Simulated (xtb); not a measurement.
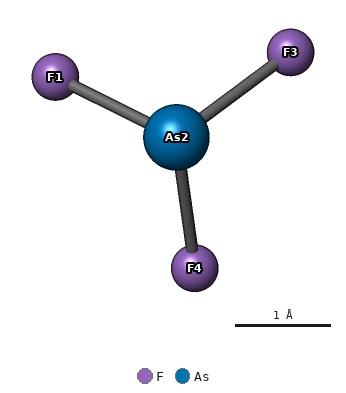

*The structure as given in the input (ball-and-stick view, seen at an oblique angle; atoms are numbered from 1 in the order of the input).*

## AsF3: geometry relaxation (part 1 of 2)

AsF3 (arsenic trifluoride), computed with GFN2-xTB (xtb 6.7.1).

The geometry comes from this level: GFN2-xTB.

**The input (struc.xyz)**
```
4

F     -0.42249000     0.40077000     1.33668000
As    -0.49324000    -0.48821000    -0.13419000
F      1.19149000    -0.83332000    -0.10676000
F     -0.27577000     0.92076000    -1.09573000
```

Command:
```bash
xtb struc.xyz --ohess vtight --gfn 2 -c 0 --uhf 0 -P 1 > struc.out
```

**Output**
```
* xtb version 6.7.1
   ID    Z sym.   atoms
    1    9 F      1, 3, 4
    2   33 As     2

           -------------------------------------------------
          |                Calculation Setup                |
           -------------------------------------------------

          program call               : xtb struc.xyz --ohess vtight --gfn 2 -c 0 --uhf 0 -P 1
          coordinate file            : struc.xyz
          omp threads                :                     1

           -------------------------------------------------
          |                 G F N 2 - x T B                 |
           -------------------------------------------------

      * Hamiltonian:
        H0-scaling (s, p, d)           1.850000    2.230000    2.230000
        zeta-weighting                 0.500000
      * Dispersion:
        s8                             2.700000
        a1                             0.520000
        a2                             5.000000
        s9                             5.000000
      * Repulsion:
        kExp                           1.500000    1.000000
        rExp                           1.000000
      * Coulomb:
        alpha                          2.000000
        third order                    shell-resolved
        anisotropic                    true
        a3                             3.000000
        a5                             4.000000
        cn-shift                       1.200000
        cn-exp                         4.000000
        max-rad                        5.000000

          ...................................................
          :                      SETUP                      :
          :.................................................:
          :  # basis functions                  22          :
          :  # atomic orbitals                  21          :
          :  # shells                            9          :
          :  # electrons                        26          :
          :  max. iterations                   250          :
          :  Hamiltonian                  GFN2-xTB          :
          :  restarted?                      false          :
          :  GBSA solvation                  false          :
          :  PC potential                    false          :
          :  electronic temp.          300.0000000     K    :
          :  accuracy                    1.0000000          :
          :  -> integral cutoff          0.2500000E+02      :
          :  -> integral neglect         0.1000000E-07      :
          :  -> SCF convergence          0.1000000E-05 Eh   :
          :  -> wf. convergence          0.1000000E-03 e    :
          :  Broyden damping             0.4000000          :
          :  net charge                          0          :
          :  unpaired electrons                  0          :
          ...................................................

 iter      E             dE          RMSdq      gap      omega  full diag
   1    -16.6201119 -0.166201E+02  0.105E+01    7.72       0.0  T
   2    -16.6578658 -0.377539E-01  0.493E+00    7.12       1.0  T
   3    -16.6612447 -0.337891E-02  0.136E+00    6.97       1.0  T
   4    -16.6617010 -0.456296E-03  0.687E-01    7.04       1.0  T
   5    -16.6613836  0.317350E-03  0.352E-01    6.97       1.0  T
   6    -16.6616895 -0.305856E-03  0.124E-01    7.01       1.0  T
   7    -16.6617159 -0.264609E-04  0.726E-02    7.02       1.0  T
   8    -16.6617309 -0.149516E-04  0.119E-02    7.04       4.2  T
   9    -16.6617313 -0.397404E-06  0.106E-03    7.04      47.0  T
  10    -16.6617313 -0.172540E-08  0.556E-04    7.04      89.9  T
  11    -16.6617313 -0.701007E-09  0.249E-04    7.04     201.1  T

   *** convergence criteria satisfied after 11 iterations ***

         #    Occupation            Energy/Eh            Energy/eV
      -------------------------------------------------------------
         1        2.0000           -0.8557571             -23.2863
       ...           ...                  ...                  ...
         7        2.0000           -0.5792886             -15.7632
         8        2.0000           -0.5475865             -14.9006
         9        2.0000           -0.5475808             -14.9004
        10        2.0000           -0.5370682             -14.6144
        11        2.0000           -0.5350342             -14.5590
        12        2.0000           -0.5350207             -14.5587
        13        2.0000           -0.5153109             -14.0223 (HOMO)
        14                         -0.2566576              -6.9840 (LUMO)
        15                         -0.2566366              -6.9834
        16                         -0.0070051              -0.1906
        17                          0.0490416               1.3345
        18                          0.0490850               1.3357
       ...                                ...                  ...
        21                          0.5888023              16.0221
      -------------------------------------------------------------
                  HL-Gap            0.2586533 Eh            7.0383 eV
             Fermi-level           -0.3859843 Eh          -10.5032 eV

 SCC (total)                   0 d,  0 h,  0 min,  0.006 sec
 SCC setup                      ...        0 min,  0.000 sec (  2.255%)
 Dispersion                     ...        0 min,  0.000 sec (  0.726%)
 classical contributions        ...        0 min,  0.000 sec (  0.324%)
 integral evaluation            ...        0 min,  0.001 sec ( 15.699%)
 iterations                     ...        0 min,  0.003 sec ( 51.676%)
 molecular gradient             ...        0 min,  0.001 sec ( 24.220%)
 printout                       ...        0 min,  0.000 sec (  4.524%)

         :::::::::::::::::::::::::::::::::::::::::::::::::::::
         ::                     SUMMARY                     ::
         :::::::::::::::::::::::::::::::::::::::::::::::::::::
         :: total energy             -16.652216709904 Eh    ::
         :: gradient norm              0.000194211019 Eh/a0 ::
         :: HOMO-LUMO gap              7.038313739535 eV    ::
         ::.................................................::
         :: SCC energy               -16.661731238124 Eh    ::
         :: -> isotropic ES            0.057259868010 Eh    ::
         :: -> anisotropic ES         -0.000306445072 Eh    ::
         :: -> anisotropic XC         -0.006988726477 Eh    ::
         :: -> dispersion             -0.001584792085 Eh    ::
         :: repulsion energy           0.009514528220 Eh    ::
         :: add. restraining           0.000000000000 Eh    ::
         :: total charge              -0.000000000000 e     ::
         :::::::::::::::::::::::::::::::::::::::::::::::::::::

      -----------------------------------------------------------
     |                   =====================                   |
     |                        A N C O P T                        |
     |                   =====================                   |
     |               Approximate Normal Coordinate               |
     |                Rational Function Optimizer                |
      -----------------------------------------------------------
      -----------------------------------------------------------
     |                   =====================                   |
     |                        A N C O P T                        |
     |                   =====================                   |
     |               Approximate Normal Coordinate               |
     |                Rational Function Optimizer                |
      -----------------------------------------------------------

          ...................................................
          :                      SETUP                      :
          :.................................................:
          :   optimization level         verytight          :
          :   max. optcycles                   200          :
          :   ANC micro-cycles                  20          :
          :   degrees of freedom                 6          :
          :.................................................:
          :   RF solver                   davidson          :
          :   write xtbopt.log                true          :
          :   linear?                        false          :
          :   energy convergence         0.1000000E-06 Eh   :
          :   grad. convergence          0.2000000E-03 Eh/α :
          :   maxmium RF displ.          1.0000000          :
          :   Hlow (freq-cutoff)         0.1000000E-01      :
          :   Hmax (freq-cutoff)         5.0000000          :
          :   S6 in model hess.         20.0000000          :
          ...................................................

generating ANC from exact Hessian ...
Using Lindh-Hessian (1995)
 Shifting diagonal of input Hessian by    0.0000000000000000
 Lowest  eigenvalues of input Hessian
    0.000000    0.000000    0.000000    0.000000    0.000000    0.000000
    0.062074    0.062161    0.092827    1.054534    1.099201    1.100055
 Highest eigenvalues
    0.062074    0.062161    0.092827    1.054534    1.099201    1.100055

........................................................................
.............................. CYCLE    1 ..............................
........................................................................

 iter      E             dE          RMSdq      gap      omega  full diag
   1    -16.6617313 -0.166617E+02  0.396E-07    7.04       0.0  T
   2    -16.6617313  0.106581E-13  0.859E-08    7.04  100000.0  T
   3    -16.6617313 -0.355271E-14  0.680E-08    7.04  100000.0  T
     SCC iter.                  ...        0 min,  0.001 sec
     gradient                   ...        0 min,  0.002 sec
 * total energy  :   -16.6522167 Eh     change       -0.1748006E-09 Eh
   gradient norm :     0.0001930 Eh/α   predicted     0.0000000E+00 (-100.00%)
   displ. norm   :     0.0007626 α      lambda       -0.5190609E-07
   maximum displ.:     0.0005907 α      in ANC's #1, #3, #4, ...

   *** GEOMETRY OPTIMIZATION CONVERGED AFTER 1 ITERATIONS ***

------------------------------------------------------------------------
 total energy gain   :        -0.0000000 Eh       -0.0000 kcal/mol
 total RMSD          :         0.0000000 a0        0.0000 Å
 total power (kW/mol):        -0.0000005 (step)   -0.0001 (real)
------------------------------------------------------------------------

 ANCopt (total)                0 d,  0 h,  0 min,  0.005 sec
 optimizer setup                ...        0 min,  0.000 sec (  3.126%)
 model hessian                  ...        0 min,  0.000 sec (  2.300%)
 ANC generation                 ...        0 min,  0.000 sec (  2.237%)
 coordinate transformation      ...        0 min,  0.000 sec (  0.620%)
 single point calculation       ...        0 min,  0.004 sec ( 81.237%)
 optimization log               ...        0 min,  0.000 sec (  3.858%)
 hessian update                 ...        0 min,  0.000 sec (  0.070%)
 rational function              ...        0 min,  0.000 sec (  3.444%)

================
 final structure:
================
4
 xtb: 6.7.1
F           -0.42249000000000        0.40077000000000        1.33668000000000
As          -0.49324000000000       -0.48821000000000       -0.13419000000000
F            1.19149000000000       -0.83332000000000       -0.10676000000000
F           -0.27577000000000        0.92076000000000       -1.09573000000000

 Bond Distances (Angstroems)
 ---------------------------
F1-As2=1.7201        As2-F1=1.7201        As2-F3=1.7199        As2-F4=1.7196        F3-As2=1.7199        F4-As2=1.7196
 As F  Rav=1.7199 sigma=0.0002  Rmin=1.7196  Rmax=1.7201     3

 selected bond angles (degree)
 --------------------
F3-As2-F1= 92.85               F4-As2-F1= 92.84               F4-As2-F3= 92.83

 selected dihedral angles (degree)
 ---------------------------------

           -------------------------------------------------
          |                Final Singlepoint                |
           -------------------------------------------------

          ...................................................
          :                      SETUP                      :
          :.................................................:
          :  # basis functions                  22          :
          :  # atomic orbitals                  21          :
          :  # shells                            9          :
          :  # electrons                        26          :
          :  max. iterations                   250          :
          :  Hamiltonian                  GFN2-xTB          :
          :  restarted?                      false          :
          :  GBSA solvation                  false          :
          :  PC potential                    false          :
          :  electronic temp.          300.0000000     K    :
          :  accuracy                    1.0000000          :
          :  -> integral cutoff          0.2500000E+02      :
          :  -> integral neglect         0.1000000E-07      :
          :  -> SCF convergence          0.1000000E-05 Eh   :
          :  -> wf. convergence          0.1000000E-03 e    :
          :  Broyden damping             0.4000000          :
          :  net charge                          0          :
          :  unpaired electrons                  0          :
          ...................................................

 iter      E             dE          RMSdq      gap      omega  full diag
   1    -16.6617313 -0.166617E+02  0.259E-08    7.04       0.0  T
   2    -16.6617313 -0.106581E-13  0.147E-08    7.04  100000.0  T
   3    -16.6617313  0.355271E-14  0.481E-09    7.04  100000.0  T

   *** convergence criteria satisfied after 3 iterations ***
```

The xtb run behind this (4 atoms in its input) needed 0.22 s of wall time on one thread of AMD EPYC 7R43 (Zen 3). The host was shared with other jobs.
